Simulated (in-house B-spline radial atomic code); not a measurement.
Method: scalar-relativistic (spin-free one-electron X2C) PBEsol, spin-polarised, spherical fractional occupations, Fermi nucleus, basis-set limit; computed with an in-house B-spline radial code. The occupation of the 4f shell is varied from Re⁴⁺ ([Xe] 4f13 5d4 (high spin)) to Re³⁺ ([Xe] 4f14 5d4 (high spin)), with spherical fractional occupations. Wanted, and plotted below: the total energy less the straight line between the end points, and the eigenvalue of 4f↓ (the dashed line is minus the energy to take the whole electron out).

The curve is convex (below the straight line), with the largest deviation among the points computed, −3.09 eV, at 0.5. The end points differ by 84.0 eV, the energy to take the electron out. The eigenvalue, which is the slope of the energy (Janak's theorem), moves from −96.5 eV at 0 to −71.8 eV at 1; for a straight line it would stay constant, and a parabola would sag by an eighth of this change, scaled to a whole electron, 3.09 eV. Convexity is the mark of the delocalisation error, which puts fractional charges too low; for p, d and f shells the spherical spreading of the fraction adds to it. The shell lies under occupied ones, so the straight line is a guide here rather than an exact condition.

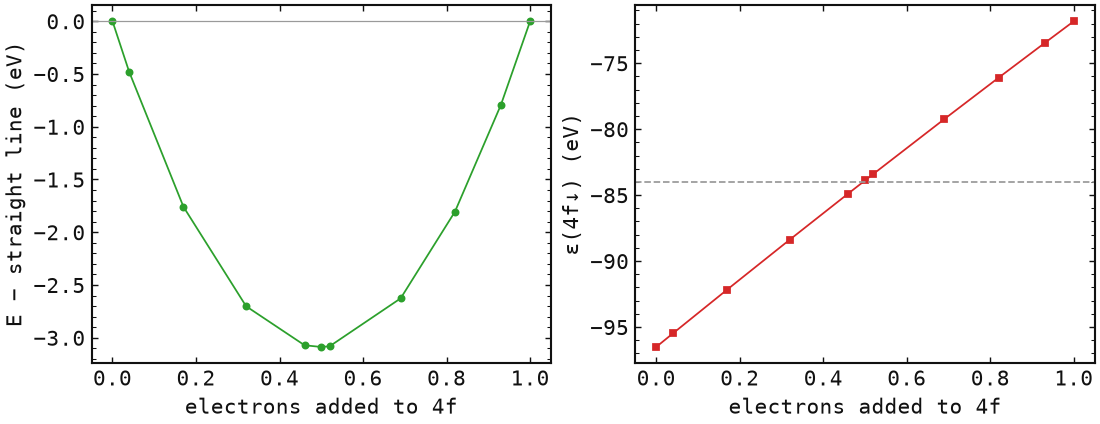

Time and hardware: 11 timed runs behind this needed 0.16 to 0.28 s of wall time each (median 0.17 s), on one thread (processor not recorded).
